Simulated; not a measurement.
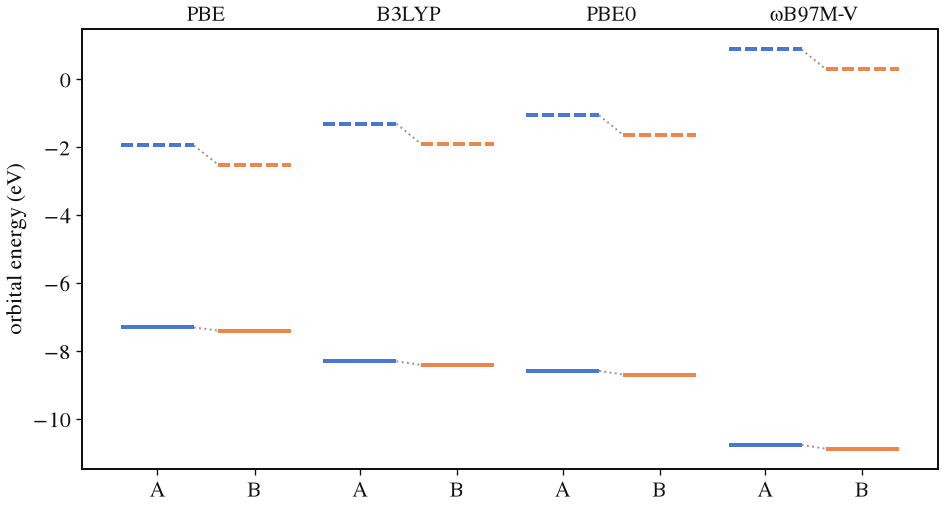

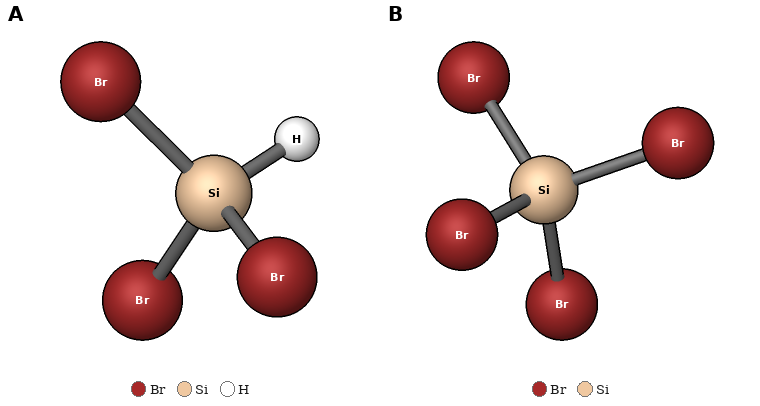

One change: A, SiHBr₃ (SMILES Br[SiH](Br)Br), becomes B, SiBr₄ (SMILES Br[Si](Br)(Br)Br). H on Si is replaced by Br. HOMO (solid) and LUMO (dashed) computed in def2-TZVPP at PBE0-D4/def2-TZVP geometries, both minima by their frequencies, gas phase. Empty levels above zero depend strongly on the basis.

**What does the change do to HOMO and LUMO?**

PBE: the HOMO falls by 0.09 eV, the LUMO falls by 0.56 eV, and the separation goes from 5.36 to 4.89 eV. B3LYP: the HOMO falls by 0.10 eV, the LUMO falls by 0.59 eV, and the separation goes from 6.99 to 6.51 eV. PBE0: the HOMO falls by 0.11 eV, the LUMO falls by 0.58 eV, and the separation goes from 7.52 to 7.05 eV. ωB97M-V: the HOMO falls by 0.11 eV, the LUMO falls by 0.58 eV, and the separation goes from 11.64 to 11.17 eV.

**Do the functionals agree on the effect?**

They agree on the direction for both levels; the HOMO shift lies between −0.11 and −0.09 eV and the LUMO shift between −0.59 and −0.56 eV, while the separations themselves differ by up to 6.3 eV between functionals.
